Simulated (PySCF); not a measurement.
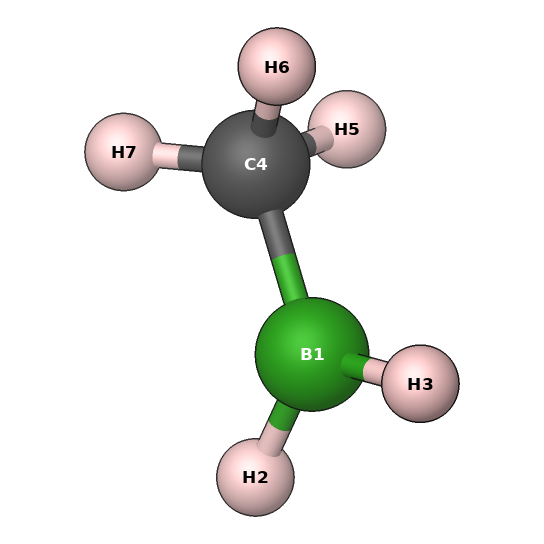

The computed structure is the end point of a PBE0-D3(BJ)/def2-SVP optimisation. No frequency run is at hand to confirm it as a minimum. Level of theory: delta-SCF UKS SCAN, pcX-2 on the ionised atom (unc-x2c-TZVPall on a metal), pcseg-1 elsewhere, spin-free X2C (PySCF 2.14.0).

Give the core-electron binding energies (to vacuum) of B1 1s, C4 1s.

```
atom  level  binding energy (eV)
  B1     1s                196.5
  C4     1s                290.5
```

Cost: the PySCF run behind this (7 atoms in its input) needed 4 s (wall time) on one thread (processor not recorded).
